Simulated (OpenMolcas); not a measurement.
# One shape, several levels: NH (imidogen)

We compute a comparison of 6 runs (UB3LYP/3-21G, UM06-2X/3-21G, UPBE/3-21G, USVWN5/3-21G, ROMP2/3-21G, ROCCSD(T)/3-21G) of NH (imidogen). 

Program for the calculation: OpenMolcas 26.06.

## 1. Starting point

NH: 2 atoms, total charge 0, spin state triplet. SMILES: `[NH]`. The N1–H2 distance was set to 1.554 Å, away from the relaxed value.

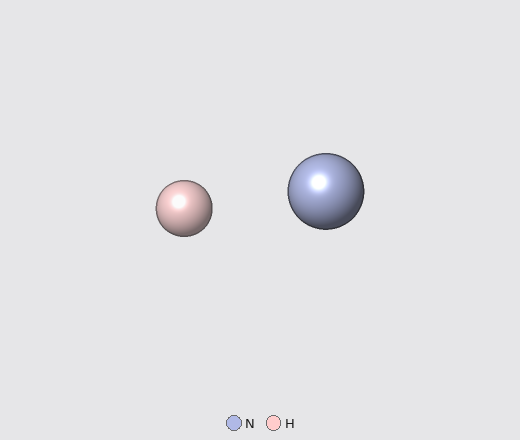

Viewed from a chosen angle; nitrogen light blue, hydrogen pink.

## 2. A single-point energy at UB3LYP/3-21G (run 1)

File test.input:

```
* HN Kohn-Sham DFT

&GATEWAY
 BasLib = $CurrDir
 Coord
 2
 bohr
 N      0.00000000     0.00000000    -0.97904821
 H      0.00000000     0.00000000     1.95815311
 Basis = 3-21G
 Group = NoSym

&SEWARD
 GridInput
 Grid=UltraFine
 End of Grid

&SCF
 UHF
 Spin = 3
 KSDFT = B3LYP
 Thresholds = 1e-10 1e-07 1e-07 1e-05
 PrOrbitals = 1 1
```

The basis set 3-21G is read from a file made from the Basis Set Exchange's data (not shown).

The run is started by

```console
$ export MOLCAS_MEM=1860
$ pymolcas test.input > test.log
```

Output:

```text
--- Start Module: gateway ---
[...]
--- Stop Module: gateway /rc=_RC_ALL_IS_WELL_ ---
--- Start Module: seward ---
[...]
      Basis functions           11
--- Stop Module: seward /rc=_RC_ALL_IS_WELL_ ---
--- Start Module: scf ---
[...]
       Convergence after  17 Iterations
[...]
::    Total KS-DFT energy                             -54.8617136282
[...]
      Total spin, S                                     1.0246018542
[...]
      Total electronic charge=    8.000000
      Total            charge=   -0.000000
[...]
      Dipole Moment (debye):
      Origin of the operator (angstrom)=    0.0000    0.0000   -0.4137
                   X=  2.1481E-16               Y=  2.6485E-16               Z=  8.0933E-01           Total=  8.0933E-01
      Quadrupole Moment (debye*angstrom):
[...]
--- Stop Module: scf /rc=_RC_ALL_IS_WELL_ ---
[...]
```

It took 4.5 s on 1 thread of Arm Neoverse V1, shared host; peak memory 0.37 GiB.

## 3. The energy at UM06-2X/3-21G (run 2)

File test.input:

```
>>> EXPORT MOLCAS_PRINT=2
&GATEWAY
BASLIB
$CurrDir
COORD
2
bohr
N      0.00000000     0.00000000    -0.97904821
H      0.00000000     0.00000000     1.95815311
BASIS
3-21G
GROUP
NoSym
&SEWARD
GRIDINPUT
Grid=UltraFine
End of Grid
&SCF
UHF
SPIN
3
KSDFT
M062X
THRESHOLDS
1e-10 1e-07 1e-07 1e-05
PRORBITALS
1 1
```

The basis set 3-21G is read from a file made from the Basis Set Exchange's data (not shown).

The run is started by

```console
$ export MOLCAS_MEM=1860
$ pymolcas test.input > test.log
```

Output:

```text
--- Start Module: gateway ---
[...]
--- Stop Module: gateway /rc=_RC_ALL_IS_WELL_ ---
--- Start Module: seward ---
[...]
      Basis functions           11
--- Stop Module: seward /rc=_RC_ALL_IS_WELL_ ---
--- Start Module: scf ---
[...]
       Convergence after  26 Iterations
[...]
::    Total KS-DFT energy                             -54.8304543082
[...]
      Total spin, S                                     1.0409729236
[...]
      Total electronic charge=    8.000000
      Total            charge=   -0.000000
[...]
      Dipole Moment (debye):
      Origin of the operator (angstrom)=    0.0000    0.0000   -0.4137
                   X= -4.6009E-14               Y= -6.4184E-15               Z=  8.1721E-01           Total=  8.1721E-01
      Quadrupole Moment (debye*angstrom):
[...]
--- Stop Module: scf /rc=_RC_ALL_IS_WELL_ ---
[...]
```

It took 6.9 s on 1 thread of Arm Neoverse V1, shared host; peak memory 0.37 GiB.

Runs 3 to 5 aren't shown in full; the table further down has their settings and results.

## 4. A single-point energy at ROCCSD(T)/3-21G (run 6)

File test.input:

```
* HN CCSD(T)
>>> EXPORT MOLCAS_PRINT=2
&GATEWAY
BasLib=$CurrDir
Coord
2
bohr
N      0.00000000     0.00000000    -0.97904821
H      0.00000000     0.00000000     1.95815311
Basis=3-21G
Group=NoSym
&SEWARD
&SCF
UHF
Spin=3
Thresholds=1e-10 1e-07 1e-07 1e-05
PrOrbitals=1 1
&RASSCF
FileOrb=$Project.UnaOrb
Spin=3
Nactel=2 0 0
Inactive=3
Ras2=2
OutOrbitals=Canonical
OrbListing=Nothing
&MOTRA
JobIph
Frozen=1
&CCSDT
CCT
Triples=3
Iterations=80
Accuracy=1e-08
Extrapolation=5 4
```

The basis set 3-21G is read from a file made from the Basis Set Exchange's data (not shown).

The run is started by

```console
$ export MOLCAS_MEM=1860
$ pymolcas test.input > test.log
```

Output:

```text
--- Start Module: gateway ---
[...]
--- Stop Module: gateway /rc=_RC_ALL_IS_WELL_ ---
[...]
      Basis functions           11
[...]
       Convergence after  18 Iterations
[...]
::    Total SCF energy                                -54.6130489983
[...]
      Total spin, S                                     1.1630309736
[...]
      Number of active orbitals                  2
[...]
      Spin quantum number                      1.0
[...]
      Active orbitals                            2
[...]
      Number of CSFs                             1
[...]
      Number of root(s) required                 1
[...]
      Convergence after  8 iterations
[...]
      printout of CI-coefficients larger than  0.05 for root  1
      energy=     -54.581809
      conf/sym  11     Coeff  Weight
             1  uu   1.00000 1.00000
      Natural orbitals and occupation numbers for root  1
      sym 1:   1.000000   1.000000
      ************************************************************************************************************************
      *                                                    Final results                                                     *
[...]
::    RASSCF root number  1 Total energy:    -54.58180890
[...]
      Total electronic charge=    8.000000
      Total            charge=   -0.000000
[...]
      Dipole Moment (debye):
      Origin of the operator (angstrom)=    0.0000    0.0000   -0.4137
                   X=  9.9010E-16               Y= -1.5762E-15               Z=  9.2098E-01           Total=  9.2098E-01
      Quadrupole Moment (debye*angstrom):
[...]
--- Start Module: motra ---
[...]
      Convergence after                    23  Iterations
      Total energy (diff) :     -54.67985594      -0.00000001
[...]
 METHOD                       : CCSD+T(CCSD)+<T3(1)WT1>+<T3(1)UT2> = CCSD(T)
[...]
       CCSD     =       -54.6798559358161
[...]
```

Run time: 2.6 s. Hardware: 1 thread of Arm Neoverse V1, shared host; peak memory 0.37 GiB.

## 5. The series

```csv
run,level,integration grid,frozen core orbitals,energy (Eh),dipole moment (D),HOMO energy (eV),LUMO energy (eV),wall time
1,UB3LYP/3-21G,UltraFine,–,-54.861714,0.81,-8.64,-2.08,4.5 s
2,UM06-2X/3-21G,UltraFine,–,-54.830454,0.82,-9.87,-0.34,6.9 s
3,UPBE/3-21G,UltraFine,–,-54.791469,0.82,-7.18,-3.27,3.9 s
4,USVWN5/3-21G,UltraFine,–,-54.385340,0.89,-7.13,-3.55,3.6 s
5,ROMP2/3-21G,–,1,-54.656294,–,–,–,2.6 s
6,ROCCSD(T)/3-21G,–,1,-54.681514,–,–,–,2.6 s
```

## 6. Summary of results

```
             quantity         value
  run 6: total energy  -54.68151 Eh
run 6: (T) correction     -1.66 mEh
```

In words: Over runs 1, 2, 3, 4 the dipole moment (its size) runs from 0.81 D (UB3LYP/3-21G) to 0.89 D (USVWN5/3-21G). Totals of different functionals can't be ranked against each other. Spin contamination of the reference: run 2 ⟨S²⟩ = 2.12. All runs together took 24 s, the longest 6.9 s.
